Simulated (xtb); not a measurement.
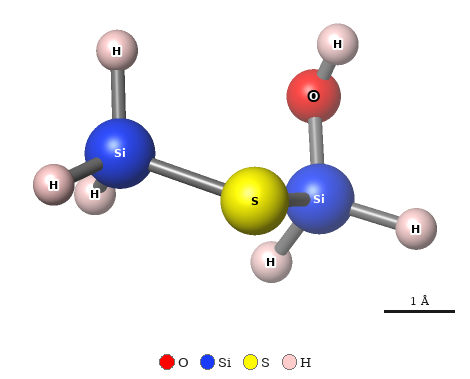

*The structure as given in the input (ball-and-stick view, seen at a tilt).*

## Si2H6SO (charge +1): property calculation

The run: property calculation of Si2H6SO, charge +1, multiplicity 2. Method and program: GFN1-xTB, ALPB solvent ethylacetate (xtb 6.7.1 later snapshot).

The geometry is that of the parent species in another charge or spin state. The geometry comes from this level: PBE0-D4/def2-TZVP.

### Output
```
* xtb version 6.7.1
   ID    Z sym.   atoms
    1    8 o      1
    2   14 si     2, 4
    3   16 s      3
    4    1 h      5-10

           -------------------------------------------------
          |                Calculation Setup                |
           -------------------------------------------------

          program call               : xtb struc.tmol --vfukui --alpb ethylacetate --gfn 1 -c 1 --uhf 1
          coordinate file            : struc.tmol
          omp threads                :                     1

           -------------------------------------------------
          |                 G F N 1 - x T B                 |
           -------------------------------------------------

      * Hamiltonian:
        H0-scaling (s, p, d)           1.850000    2.250000    2.000000
        zeta-weighting                 0.000000
      * Dispersion:
        s8                             2.400000
        a1                             0.630000
        a2                             5.000000
        s9                             0.000000
      * Repulsion:
        kExp                           1.500000
        rExp                           1.000000
      * Coulomb:
        alpha                          2.000000
        third order                    atomic
        anisotropic                    false
      * Halogen bond correction:
        rad-scale                      1.300000
        damping                        0.440000

      * Solvation model:               ALPB
        Solvent                        ethylacetate
        Parameter file                 internal GFN1-xTB/ALPB
        Dielectric constant                6.0200E+00
        Reference state                gsolv [1 M gas/solution]
        Free energy shift                  4.8346E-03 Eh       3.0338E+00 kcal/mol
        Temperature                        2.9815E+02 K
        Density                            8.8300E-01 kg/L
        Solvent mass                       7.2106E+01 g/mol
        Interaction kernel             P16
        Born radius scaling (c1)           1.6341E+00
        Born radii integrator          GBOBC
        Born offset                        0.0000E+00 a0       0.0000E+00 AA
        H-bond correction              true
        Ion screening                  false
        Surface tension                    1.0000E-05 Eh       1.5569E+01 dyn/cm
        Grid points                               230 per atom

          ...................................................
          :                      SETUP                      :
          :.................................................:
          :  # basis functions                  46          :
          :  # atomic orbitals                  43          :
          :  # shells                           23          :
          :  # electrons                        25          :
          :  # halogen bonds                     0          :
          :  max. iterations                   250          :
          :  Hamiltonian                  GFN1-xTB          :
          :  restarted?                      false          :
          :  GBSA solvation                   true          :
          :  PC potential                    false          :
          :  electronic temp.          300.0000000     K    :
          :  accuracy                    1.0000000          :
          :  -> integral cutoff          0.2500000E+02      :
          :  -> integral neglect         0.1000000E-07      :
          :  -> SCF convergence          0.1000000E-05 Eh   :
          :  -> wf. convergence          0.2000000E-04 e    :
          :  Broyden damping             0.4000000          :
          :  net charge                          1          :
          :  unpaired electrons                  1          :
          ...................................................

 iter      E             dE          RMSdq      gap      omega  full diag
   1    -15.1194614 -0.151195E+02  0.613E+00    7.07       0.0  T
   2    -15.1171996  0.226179E-02  0.382E+00    6.63       1.0  T
   3    -14.9640015  0.153198E+00  0.349E+00    5.67       1.0  T
   4    -15.1217359 -0.157734E+00  0.146E+00    6.54       1.0  T
   5    -15.1256273 -0.389141E-02  0.142E+00    6.39       1.0  T
   6    -15.1409715 -0.153442E-01  0.701E-01    6.58       1.0  T
   7    -15.1180480  0.229235E-01  0.139E+00    6.35       1.0  T
   8    -15.1508809 -0.328328E-01  0.281E-01    6.56       1.0  T
   9    -15.1513853 -0.504407E-03  0.154E-01    6.57       1.0  T
  10    -15.1514124 -0.271407E-04  0.143E-01    6.56       1.0  T
  11    -15.1515807 -0.168256E-03  0.106E-01    6.57       1.0  T
  12    -15.1517319 -0.151251E-03  0.659E-02    6.57       1.0  T
  13    -15.1518204 -0.884335E-04  0.523E-03    6.57       6.0  T
  14    -15.1518209 -0.517805E-06  0.190E-03    6.57      16.7  T
  15    -15.1518209 -0.539472E-07  0.992E-04    6.57      31.9  T
  16    -15.1518209 -0.378177E-08  0.961E-04    6.57      32.9  T
  17    -15.1518209 -0.175369E-07  0.113E-04    6.57     279.2  T
  18    -15.1518209 -0.208299E-09  0.251E-05    6.57    1260.9  T

   *** convergence criteria satisfied after 18 iterations ***

         #    Occupation            Energy/Eh            Energy/eV
      -------------------------------------------------------------
         1        2.0000           -0.9418244             -25.6283
       ...           ...                  ...                  ...
         7        2.0000           -0.5861343             -15.9495
         8        2.0000           -0.5342859             -14.5387
         9        2.0000           -0.5263796             -14.3235
        10        2.0000           -0.5232354             -14.2380
        11        1.9569           -0.5087369             -13.8434
        12        1.8681           -0.5075824             -13.8120
        13        1.1750           -0.5043193             -13.7232 (HOMO)
        14                         -0.2629363              -7.1549 (LUMO)
        15                         -0.2523861              -6.8678
        16                         -0.2453888              -6.6774
        17                         -0.2307371              -6.2787
        18                         -0.2051948              -5.5836
       ...                                ...                  ...
        43                          1.4955144              40.6950
      -------------------------------------------------------------
                  HL-Gap            0.2413830 Eh            6.5684 eV
             Fermi-level           -0.4447100 Eh          -12.1012 eV

 SCC (total)                   0 d,  0 h,  0 min,  0.010 sec
 SCC setup                      ...        0 min,  0.000 sec (  2.212%)
 Dispersion                     ...        0 min,  0.000 sec (  0.225%)
 classical contributions        ...        0 min,  0.000 sec (  0.070%)
 integral evaluation            ...        0 min,  0.002 sec ( 18.424%)
 iterations                     ...        0 min,  0.005 sec ( 46.714%)
 molecular gradient             ...        0 min,  0.003 sec ( 30.979%)
 printout                       ...        0 min,  0.000 sec (  1.263%)

         :::::::::::::::::::::::::::::::::::::::::::::::::::::
         ::                     SUMMARY                     ::
         :::::::::::::::::::::::::::::::::::::::::::::::::::::
         :: total energy             -15.062227399399 Eh    ::
         :: w/o Gsasa/hb/shift       -15.056808953887 Eh    ::
         :: gradient norm              0.046330450240 Eh/a0 ::
         :: HOMO-LUMO gap              6.568366328889 eV    ::
         ::.................................................::
         :: SCC energy               -15.151820948319 Eh    ::
         :: -> electrostatic           0.112162004413 Eh    ::
         :: -> Gsolv                  -0.070427374739 Eh    ::
         ::    -> Gelec               -0.065008929226 Eh    ::
         ::    -> Gsasa               -0.007369403197 Eh    ::
         ::    -> Ghb                 -0.002883668428 Eh    ::
         ::    -> Gshift               0.004834626112 Eh    ::
         :: repulsion energy           0.093561295905 Eh    ::
         :: dispersion energy         -0.003967746985 Eh    ::
         :: halogen bond corr.         0.000000000000 Eh    ::
         :: add. restraining           0.000000000000 Eh    ::
         :: total charge               1.000000000000 e     ::
         :::::::::::::::::::::::::::::::::::::::::::::::::::::

Fukui index Calculation

Run single point for reduced species

 iter      E             dE          RMSdq      gap      omega  full diag
   1    -15.6045945 -0.156046E+02  0.122E+00    6.57       0.0  T
   2    -15.6180007 -0.134062E-01  0.789E-01    6.23       1.0  T
   3    -15.6192745 -0.127384E-02  0.603E-01    6.30       1.0  T
   4    -15.6194607 -0.186163E-03  0.321E-01    6.16       1.0  T
   5    -15.6196131 -0.152430E-03  0.720E-02    6.23       1.0  T
   6    -15.6196160 -0.286095E-05  0.118E-02    6.22       2.7  T
   7    -15.6196171 -0.110441E-05  0.413E-03    6.22       7.7  T
   8    -15.6196173 -0.160124E-06  0.558E-04    6.22      56.6  T
   9    -15.6196173 -0.851458E-09  0.180E-04    6.22     175.4  T
  10    -15.6196173 -0.281869E-09  0.344E-05    6.22     918.0  T
     SCC iter.                  ...        0 min,  0.002 sec
     gradient                   ...        0 min,  0.003 sec

Run single point for oxidized species

 iter      E             dE          RMSdq      gap      omega  full diag
   1    -14.5932864 -0.145933E+02  0.122E+00    0.09       0.0  T
   2    -14.5369457  0.563408E-01  0.264E+00    0.05       1.0  T
   3    -14.5052186  0.317271E-01  0.252E+00    0.22       1.0  T
   4    -14.6028281 -0.976095E-01  0.143E+00    0.04       1.0  T
   5    -14.5968698  0.595839E-02  0.139E+00    0.06       1.0  T
   6    -14.5587638  0.381060E-01  0.162E+00    0.00       1.0  T
   7    -14.6145156 -0.557518E-01  0.546E-01    0.03       1.0  T
   8    -14.6153828 -0.867156E-03  0.349E-01    0.02       1.0  T
   9    -14.6165397 -0.115693E-02  0.122E-01    0.03       1.0  T
  10    -14.6166718 -0.132064E-03  0.369E-02    0.03       1.0  T
  11    -14.6166863 -0.145685E-04  0.219E-02    0.03       1.4  T
  12    -14.6166850  0.135895E-05  0.215E-02    0.03       1.5  T
  13    -14.6166794  0.552256E-05  0.219E-02    0.03       1.4  T
  14    -14.6166900 -0.105746E-04  0.817E-03    0.03       3.9  T
  15    -14.6166910 -0.962991E-06  0.416E-03    0.03       7.6  T
  16    -14.6166914 -0.371443E-06  0.104E-03    0.03      30.5  T
  17    -14.6166914 -0.247150E-07  0.296E-04    0.03     106.7  T
  18    -14.6166914 -0.216489E-08  0.255E-05    0.03    1241.5  T
  19    -14.6166914  0.286136E-10  0.419E-05    0.03     754.3  T
     SCC iter.                  ...        0 min,  0.004 sec
     gradient                   ...        0 min,  0.003 sec

Fukui functions:
     #        f(+)     f(-)     f(0)
     1o       0.032    0.029    0.031
     2si      0.125    0.103    0.114
     3s       0.136    0.046    0.091
     4si      0.158    0.137    0.148
     5h       0.039    0.035    0.037
     6h       0.124    0.141    0.133
     7h       0.131    0.155    0.143
     8h       0.088    0.133    0.111
     9h       0.104    0.123    0.113
    10h       0.062    0.097    0.080

           -------------------------------------------------
          |                Property Printout                |
           -------------------------------------------------

    * Orbital Energies and Occupations

         #    Occupation            Energy/Eh            Energy/eV
      -------------------------------------------------------------
         1        2.0000           -0.9418244             -25.6283
         2        2.0000           -0.8267921             -22.4982
         3        2.0000           -0.6932176             -18.8634
         4        2.0000           -0.6873668             -18.7042
         5        2.0000           -0.6451148             -17.5545
         6        2.0000           -0.6057141             -16.4823
         7        2.0000           -0.5861343             -15.9495
         8        2.0000           -0.5342859             -14.5387
         9        2.0000           -0.5263796             -14.3235
        10        2.0000           -0.5232354             -14.2380
        11        1.9569           -0.5087369             -13.8434
        12        1.8681           -0.5075824             -13.8120
        13        1.1750           -0.5043193             -13.7232 (HOMO)
        14                         -0.2629363              -7.1549 (LUMO)
        15                         -0.2523861              -6.8678
        16                         -0.2453888              -6.6774
        17                         -0.2307371              -6.2787
        18                         -0.2051948              -5.5836
        19                         -0.1835470              -4.9946
        20                         -0.1663879              -4.5276
        21                         -0.1543920              -4.2012
        22                         -0.1303317              -3.5465
        23                         -0.1183664              -3.2209
        24                         -0.1106813              -3.0118
       ...                                ...                  ...
        43                          1.4955144              40.6950
      -------------------------------------------------------------
                  HL-Gap            0.2413830 Eh            6.5684 eV
             Fermi-level           -0.4447100 Eh          -12.1012 eV

  Mulliken/CM5 charges         n(s)   n(p)   n(d)
     1     -0.49763 -0.67489   1.661  4.837  0.000
     2      0.52209  0.32460   1.189  1.396  0.893
     3     -0.04052  0.00375   1.888  4.161 -0.009
     4      0.43257  0.16776   1.331  1.600  0.636
     5      0.43417  0.61430   0.566  0.000  0.000
     6      0.06236  0.14883   0.938  0.000  0.000
     7      0.06143  0.14546   0.939  0.000  0.000
     8      0.01063  0.09189   0.989  0.000  0.000
     9      0.02671  0.10808   0.973  0.000  0.000
    10     -0.01182  0.07022   1.012  0.000  0.000

Wiberg/Mayer (AO) data.
largest (>0.10) Wiberg bond orders for each atom

 ---------------------------------------------------------------------------
     #   Z sym  total        # sym  WBO       # sym  WBO       # sym  WBO
 ---------------------------------------------------------------------------
     1   8      2.280 --     2      1.449     5      0.769
     2  14      4.339 --     1      1.449     3      1.064     7      0.789
                             6      0.788     4      0.165
     3  16      2.487 --     4      1.158     2      1.064
     4  14      3.895 --     3      1.158    10      0.866     8      0.842
                             9      0.809     2      0.165
     5   1      0.813 --     1      0.769
     6   1      0.912 --     2      0.788
     7   1      0.913 --     2      0.789
     8   1      0.950 --     4      0.842
     9   1      0.923 --     4      0.809
    10   1      0.959 --     4      0.866
 ---------------------------------------------------------------------------

Topologies differ in total number of bonds
Writing topology from bond orders to xtbtopo.mol

 dipole moment from electron density (au)
     X       Y       Z
  -0.2591   0.6460   0.2672  total (Debye):    1.895

           -------------------------------------------------
          | TOTAL ENERGY              -15.062227399399 Eh   |
          | GRADIENT NORM               0.046330450240 Eh/α |
          | HOMO-LUMO GAP               6.568366328889 eV   |
           -------------------------------------------------

------------------------------------------------------------------------
------------------------------------------------------------------------
 total:
 *  cpu-time:     0 d,  0 h,  0 min,  0.031 sec
 * ratio c/w:     1.000 speedup
 SCF:
 *  cpu-time:     0 d,  0 h,  0 min,  0.010 sec
 * ratio c/w:     1.000 speedup
```

### Standard error
```
normal termination of xtb
```

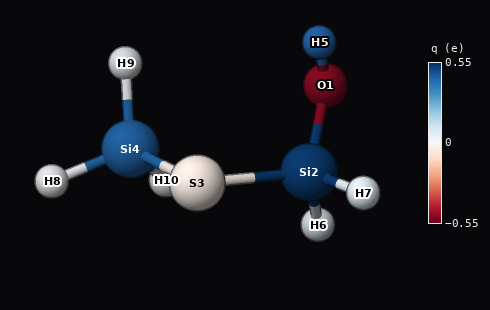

*Mulliken charges, as the colour of each atom (ball-and-stick view, seen at a tilt; atoms are numbered from 1 in the order of the input).*

By element: O −0.50, Si +0.43 to +0.52, S −0.04 and H −0.01 to +0.43 e.

This output came from the following input.

### Input file (struc.tmol)
```
$coord
      1.278021778084      1.412948223383     -3.169826601447  o
      2.254632239291      1.626298302853     -0.230924532429  si
     -0.773653875422      1.506111721327      2.425652453570  s
     -2.375952656492     -2.028998940011      1.276887942410  si
      0.038928358167      2.612924312520     -3.726161972537  h
      3.974283012700     -0.550288247491      0.097131922806  h
      3.540401894486      4.060832469208      0.304434878677  h
     -3.842191156589     -2.993704126632      3.461411342477  h
     -4.089745278915     -1.700753512163     -0.918028951343  h
     -0.335237414509     -3.831230745066      0.599232154119  h
$end
```

Launched with:
```bash
xtb struc.tmol --vfukui --alpb ethylacetate --gfn 1 -c 1 --uhf 1 > out.txt
```

### Summary

| quantity | value |
| --- | --- |
| outcome | converged |
| electrons treated | 25 |
| total energy | −15.062227 hartree |
| dispersion energy | −0.003968 hartree |
| solvation energy | −0.070427 hartree |
| basis functions | 46 |
| hardware | 1 thread of Arm Neoverse V2, 24 GiB of memory available, shared host |
| peak memory | 0.077 GiB |
